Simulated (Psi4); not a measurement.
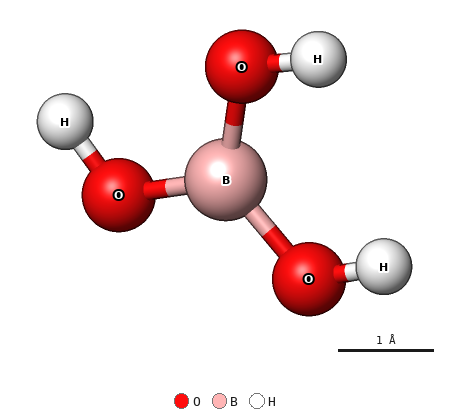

Fig. 1: The structure as given in the input (ball-and-stick view, seen at a tilt).

# Run report: BH₃O₃, single-point calculation

- system: BH₃O₃
- method: B3LYP/cc-pVTZ, RKS (Psi4 1.11)

The geometry comes from this level: PBE0-D4/def2-TZVP.

The input (bh3o3.py):
```python
import psi4

psi4.set_memory(1600000000)
psi4.set_num_threads(1)
psi4.core.set_output_file('run.log', False)

mol = psi4.geometry("""
0 1
O     -1.109700     0.802600     0.321900
B     -0.012200    -0.006800     0.228700
O      0.501200    -0.469300     1.400100
O      0.600700    -0.381300    -0.945400
H     -1.457400     1.118600    -0.511500
H      1.266800    -1.028200     1.254500
H      0.210500    -0.035700    -1.748300
symmetry c1
""")

psi4.set_options({
    'basis': 'cc-pVTZ',
    'scf_type': 'df',
    'scf_initial_accelerator': 'none',
})

e, wfn = psi4.energy('b3lyp', molecule=mol, return_wfn=True)
print(f'b3lyp energy: {e:.10f} Eh')
for k, v in sorted(psi4.core.scalar_variables().items()):
    print(f'{k:45s} {v:18.10f}')
```

Machine: 1 thread of Intel Xeon @ 2.50GHz (Skylake/Cascade Lake), 64 GiB of memory available, shared host.

Run as:
```bash
python bh3o3.py
```

The program's output:
```
=> Loading Basis Set <=

    Name: CC-PVTZ
    Role: ORBITAL
    Keyword: BASIS

         ---------------------------------------------------------
                                   SCF
                              RKS Reference
                        1 Threads,   1525 MiB Core
         ---------------------------------------------------------

  ==> Geometry <==

    Molecular point group: c1
    Full point group: C1

    Geometry (in Angstrom), charge = 0, multiplicity = 1:

       Center              X                  Y                   Z               Mass
    ------------   -----------------  -----------------  -----------------  -----------------
         O           -1.105845958035     0.815297881085     0.097345529659    15.994914619570
         B           -0.008345958035     0.005897881085     0.004145529659    11.009305360000
         O            0.505054041965    -0.456602118915     1.175545529659    15.994914619570
         O            0.604554041965    -0.368602118915    -1.169954470341    15.994914619570
         H           -1.453545958035     1.131297881085    -0.736054470341     1.007825032230
         H            1.270654041965    -1.015502118915     1.029945529659     1.007825032230
         H            0.214354041965    -0.023002118915    -1.972854470341     1.007825032230

  Running in c1 symmetry.

  Rotational constants: A =      0.33827  B =      0.32662  C =      0.16617 [cm^-1]
  Rotational constants: A =  10141.16790  B =   9791.91680  C =   4981.74135 [MHz]
  Nuclear repulsion =  116.229634474461250

  Charge       = 0
  Multiplicity = 1
  Electrons    = 32
  Nalpha       = 16
  Nbeta        = 16

  ==> Algorithm <==

  SCF Algorithm Type is DF.
  DIIS enabled.
  MOM disabled.
  Fractional occupation disabled.
  Guess Type is SAD.
  Energy threshold   = 1.00e-06
  Density threshold  = 1.00e-06
  Integral threshold = 1.00e-12

  ==> Primary Basis <==

  Basis Set: CC-PVTZ
    Blend: CC-PVTZ
    Number of shells: 58
    Number of basis functions: 162
    Number of Cartesian functions: 185
    Spherical Harmonics?: true
    Max angular momentum: 3

  ==> DFT Potential <==

   => LibXC <=

    Version 7.1.2

   => Composite Functional: B3LYP <=

    B3LYP Hyb-GGA Exchange-Correlation Functional

    Deriv               =              1
    GGA                 =           TRUE
    Meta                =          FALSE

    Exchange Hybrid     =           TRUE
    MP2 Hybrid          =          FALSE

   => Exchange Functionals <=

    0.0800   Slater exchange
    0.7200         Becke 88

   => Exact (HF) Exchange <=

    0.2000               HF

   => Correlation Functionals <=

    0.1900   Vosko, Wilk & Nusair (VWN5_RPA)
    0.8100   Lee, Yang & Parr

   => LibXC Density Thresholds  <==

    XC_HYB_GGA_XC_B3LYP:  1.00E-15

   => Molecular Quadrature <=

    Radial Scheme          =       TREUTLER
    Pruning Scheme         =           NONE
    Nuclear Scheme         =       TREUTLER

    Blocking Scheme        =         OCTREE
    BS radius alpha        =              1
    Pruning alpha          =              1
    Radial Points          =             75
    Spherical Points       =            302
    Total Points           =         152340
    Total Blocks           =           1202
    Max Points             =            256
    Max Functions          =            162
    Weights Tolerance      =       1.00E-15

   => Loading Basis Set <=

    Name: (CC-PVTZ AUX)
    Role: JKFIT
    Keyword: DF_BASIS_SCF

  ==> Integral Setup <==

  DFHelper Memory: AOs need 0.086 GiB; user supplied 0.559 GiB.
  SCF_SUBTYPE=INCORE selected. In-core MEM_DF algorithm will be used.
  Using in-core AOs.

  ==> MemDFJK: Density-Fitted J/K Matrices <==

    J tasked:                   Yes
    K tasked:                   Yes
    wK tasked:                   No
    Memory [MiB]:               571
    Algorithm:                 Core
    Schwarz Cutoff:           1E-12
    Mask sparsity (%):       0.4268
    Fitting Condition:        1E-10

   => Auxiliary Basis Set <=

  Basis Set: (CC-PVTZ AUX)
    Blend: CC-PVTZ-JKFIT
    Number of shells: 130
    Number of basis functions: 406
    Number of Cartesian functions: 489
    Spherical Harmonics?: true
    Max angular momentum: 4

  Cached 100.0% of DFT collocation blocks in 0.559 [GiB].

  Minimum eigenvalue in the overlap matrix is 9.1539437296E-04.
  Reciprocal condition number of the overlap matrix is 1.5366405477E-04.
    Using symmetric orthogonalization.

  ==> Pre-Iterations <==

  SCF Guess: Superposition of Atomic Densities via on-the-fly atomic UHF (no occupation information).

   -------------------------
    Irrep   Nso     Nmo
   -------------------------
     A        162     162
   -------------------------
    Total     162     162
   -------------------------

  ==> Iterations <==

                           Total Energy        Delta E     RMS |[F,P]|

   @DF-RKS iter SAD:  -251.84180037770338   -2.51842e+02   0.00000e+00
   @DF-RKS iter   1:  -252.15841606871490   -3.16616e-01   7.06172e-03 DIIS
   @DF-RKS iter   2:  -251.59708591338318    5.61330e-01   1.03579e-02 DIIS
   @DF-RKS iter   3:  -252.59523447688775   -9.98149e-01   4.95254e-04 DIIS
   @DF-RKS iter   4:  -252.59646113348532   -1.22666e-03   3.78076e-04 DIIS
   @DF-RKS iter   5:  -252.59768311114300   -1.22198e-03   7.97331e-05 DIIS
   @DF-RKS iter   6:  -252.59773679179099   -5.36806e-05   1.49907e-05 DIIS
   @DF-RKS iter   7:  -252.59773918924458   -2.39745e-06   3.95207e-06 DIIS
   @DF-RKS iter   8:  -252.59773929929452   -1.10050e-07   1.78362e-06 DIIS
   @DF-RKS iter   9:  -252.59773932643142   -2.71369e-08   2.40573e-07 DIIS
  Energy and wave function converged.

  ==> Post-Iterations <==

   Electrons on quadrature grid:
      Ntotal   =   31.9999888427 ; deviation = -1.116e-05

    Orbital Energies [Eh]
    ---------------------

    Doubly Occupied:

       1A    -19.144457     2A    -19.139295     3A    -19.129483
       4A     -6.805303     5A     -1.056598     6A     -1.014749
       7A     -1.009870     8A     -0.593017     9A     -0.565735
      10A     -0.497366    11A     -0.433316    12A     -0.414952
      13A     -0.372463    14A     -0.352818    15A     -0.333860
      16A     -0.323660

    Virtual:

      17A      0.000361    18A      0.059583    19A      0.073503
      20A      0.087231    21A      0.134996    22A      0.180723
      23A      0.186935    24A      0.231758    25A      0.328479
      26A      0.349233    27A      0.362781    28A      0.382138
      29A      0.437579    30A      0.463960    31A      0.489619
      32A      0.503298    33A      0.512557    34A      0.569938
      35A      0.583766    36A      0.597795    37A      0.627765
      38A      0.629394    39A      0.648692    40A      0.660843
      41A      0.713287    42A      0.779576    43A      0.828855
      44A      0.852280    45A      0.882733    46A      0.906454
      47A      0.910544    48A      0.979924    49A      1.093848
      50A      1.144698    51A      1.173283    52A      1.222784
      53A      1.262379    54A      1.264398    55A      1.313238
      56A      1.375567    57A      1.404203    58A      1.489888
      59A      1.580729    60A      1.621935    61A      1.637624
      62A      1.661041    63A      1.672128    64A      1.692381
      65A      1.698676    66A      1.730092    67A      1.771319
      68A      1.800743    69A      1.841338    70A      1.960255
      71A      2.013700    72A      2.044868    73A      2.107589
      74A      2.181415    75A      2.186254    76A      2.265040
      77A      2.332048    78A      2.391208    79A      2.423597
      80A      2.427184    81A      2.497994    82A      2.542918
      83A      2.544335    84A      2.581377    85A      2.690536
      86A      2.754360    87A      2.864848    88A      3.064603
      89A      3.158251    90A      3.244681    91A      3.252561
      92A      3.282958    93A      3.298811    94A      3.394831
      95A      3.438174    96A      3.511596    97A      3.585254
      98A      3.637499    99A      3.731211   100A      3.759577
     101A      3.772882   102A      3.784788   103A      3.804283
     104A      3.849928   105A      3.857349   106A      3.962002
     107A      4.048229   108A      4.093690   109A      4.133699
     110A      4.174592   111A      4.192606   112A      4.238299
     113A      4.302465   114A      4.474275   115A      4.550718
     116A      4.569865   117A      4.706144   118A      4.745559
     119A      4.983486   120A      5.044772   121A      5.092925
     122A      5.202994   123A      5.263373   124A      5.340823
     125A      5.444657   126A      5.451627   127A      5.493299
     128A      5.582466   129A      5.656111   130A      5.692069
     131A      5.722894   132A      5.797534   133A      5.880517
     134A      6.005342   135A      6.371220   136A      6.475231
     137A      6.505926   138A      6.545292   139A      6.560276
     140A      6.572491   141A      6.594726   142A      6.601646
     143A      6.625694   144A      6.650395   145A      6.692617
     146A      6.731095   147A      6.759227   148A      6.794824
     149A      6.797920   150A      6.810045   151A      6.827179
     152A      6.956158   153A      7.041631   154A      7.130622
     155A      7.170755   156A      7.362045   157A      7.458678
     158A      7.693746   159A      8.751742   160A     11.458584
     161A     11.611941   162A     12.413993

    Final Occupation by Irrep:
              A
    DOCC [    16 ]
    NA   [    16 ]
    NB   [    16 ]

  @DF-RKS Final Energy:  -252.59773932643142

   => Energetics <=

    Nuclear Repulsion Energy =            116.2296344744612497
    One-Electron Energy =                -577.2128837364736000
    Two-Electron Energy =                 233.5446024807683614
    DFT Exchange-Correlation Energy =     -25.1590925451874448
    Empirical Dispersion Energy =           0.0000000000000000
    VV10 Nonlocal Energy =                  0.0000000000000000
    Total Energy =                       -252.5977393264314230

Computation Completed

Properties will be evaluated at   0.000000,   0.000000,   0.000000 [a0]

Properties computed using the SCF density matrix

 Multipole Moments:

 ------------------------------------------------------------------------------------
     Multipole            Electronic (a.u.)      Nuclear  (a.u.)        Total (a.u.)
 ------------------------------------------------------------------------------------

 L = 1.  Multiply by 2.5417464519 to convert [e a0] to [Debye]
 Dipole X            :         -0.0359296            0.0374720            0.0015424
 Dipole Y            :         -0.0027039            0.0813191            0.0786151
 Dipole Z            :          0.4242610           -1.5774358           -1.1531748
 Magnitude           :                                                    1.1558524

 ------------------------------------------------------------------------------------

	total time  =         12 seconds =       0.20 minutes
```

Standard output:
```
b3lyp energy: -252.5977393264 Eh
CURRENT ENERGY                                   -252.5977393264
CURRENT REFERENCE ENERGY                         -252.5977393264
DD SOLVATION ENERGY                                 0.0000000000
DFT FUNCTIONAL TOTAL ENERGY                      -252.5977393264
DFT TOTAL ENERGY                                 -252.5977393264
DFT VV10 ENERGY                                     0.0000000000
DFT XC ENERGY                                     -25.1590925452
GRID ELECTRONS ALPHA                               15.9999944214
GRID ELECTRONS BETA                                15.9999944214
GRID ELECTRONS TOTAL                               31.9999888427
NUCLEAR REPULSION ENERGY                          116.2296344745
ONE-ELECTRON ENERGY                              -577.2128837365
PCM POLARIZATION ENERGY                             0.0000000000
PE ENERGY                                           0.0000000000
SCF ITERATION ENERGY                             -252.5977393264
SCF ITERATIONS                                      9.0000000000
SCF TOTAL ENERGY                                 -252.5977393264
TWO-ELECTRON ENERGY                               233.5446024808
XC GRID RADIAL POINTS                              75.0000000000
XC GRID SPHERICAL POINTS                          302.0000000000
XC GRID TOTAL POINTS                           152340.0000000000
```

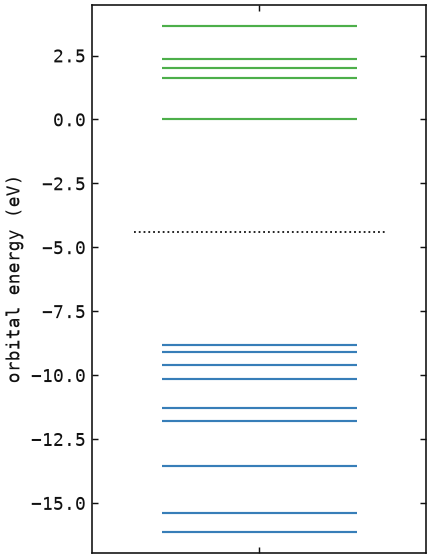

Fig. 2: Orbital energies near the frontier; the dotted line parts filled from empty levels, and levels within 0.02 eV of each other stand side by side. Highest filled −8.81 eV, lowest empty 0.01 eV, 8.82 eV apart.

Results in brief:

```json
{"quantity": "outcome", "value": "converged"}
{"quantity": "total energy", "value": "−252.597739 hartree"}
{"quantity": "basis functions", "value": "162"}
{"quantity": "HOMO", "value": "−8.81 eV"}
{"quantity": "LUMO", "value": "0.01 eV"}
{"quantity": "dipole moment", "value": "2.94 D"}
{"quantity": "wall time", "value": "14 s"}
{"quantity": "peak memory", "value": "0.84 GiB"}
```
